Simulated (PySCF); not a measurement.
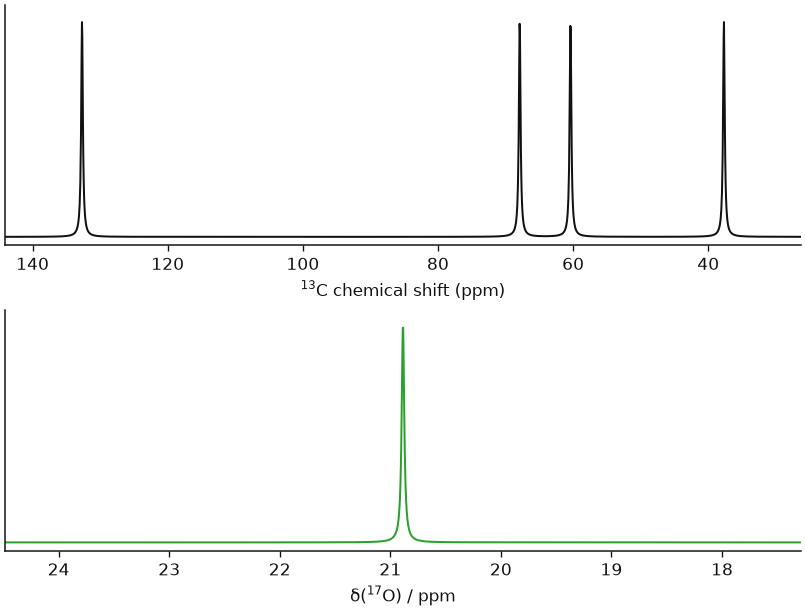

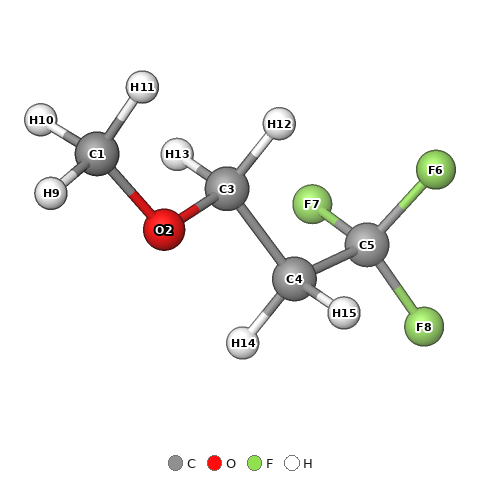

Spectrum and numbered structure of C₄H₇F₃O, SMILES COCCC(F)(F)F. GIAO shifts, PBE0/pcSseg-1 (IEF-PCM acetonitrile) with PySCF, at a PBE0-D3(BJ)/def2-SVP geometry (no frequency check), against TMS for ¹³C and H₂O for ¹⁷O computed at the same level (¹⁷O: a single water molecule, while the usual scale starts at liquid water and gives values some tens of ppm lower). fully decoupled, line heights follow the number of nuclei, widths are arbitrary (no quadrupolar broadening); values of one conformer, averaged over methyl-type rotors and exact or near symmetry; other conformers aren't averaged in.

### Which atoms give which ¹³C line?

```
δ (ppm)  nuclei  atoms
  132.7       1     C5
   67.9       1     C3
   60.4       1     C1
   37.7       1     C4
```

### Where does the ¹⁷O line lie?

At 20.9 ppm (O2).

Time and hardware: the PBE0/pcSseg-1 NMR shielding run behind this (15 atoms in its input) took 55 s of wall time on one thread of Intel Xeon at 2.5 GHz, with a peak memory of 0.92 GiB. The host was shared with other jobs, which can slow a run.
